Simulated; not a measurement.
# Cu/C/Ni, plane by plane

A film of C between Cu and Ni, with empty space beyond the electrodes. The picture shows the structure after relaxing the atoms with PBE.

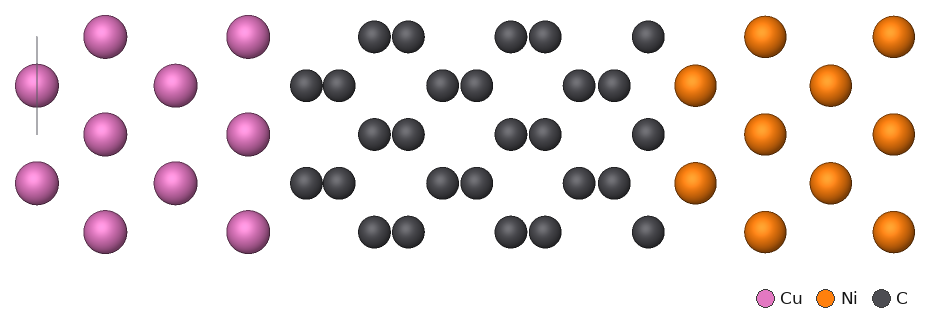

Left to right the picture shows four planes of Cu, 11 planes that each hold C, and four planes of Ni. From its first to its last plane the C film measures 8.92 Å. Next to it the electrodes' nearest planes stand 1.52 Å away on the left and 1.23 Å on the right. To share one net in the plane, the materials are stretched (+) or compressed (−) along the interface: Cu by −0.8 %, C by +0.9 % and Ni by +2.3 %.

```
plane  atoms  distance to the next (Å)
    1   1 Cu                      1.78
    2   1 Cu                      1.83
    3   1 Cu                      1.90
    4   1 Cu                      1.52
    5    1 C                      0.85
    6    1 C                      0.92
    7    1 C                      0.89
    8    1 C                      0.89
    9    1 C                      0.89
   10    1 C                      0.89
   11    1 C                      0.89
   12    1 C                      0.88
   13    1 C                      0.92
   14    1 C                      0.89
   15    1 C                      1.23
   16   1 Ni                      1.82
   17   1 Ni                      1.71
   18   1 Ni                      1.64
   19   1 Ni
```

The run (relaxation of atoms, PBE, spin-polarised, Cu4Ni4C11, 19 atoms, k-mesh 10×10×1, cutoff 420 eV) took 6.3 min on 4 threads of AMD EPYC 7R13 (Zen 3), shared host.
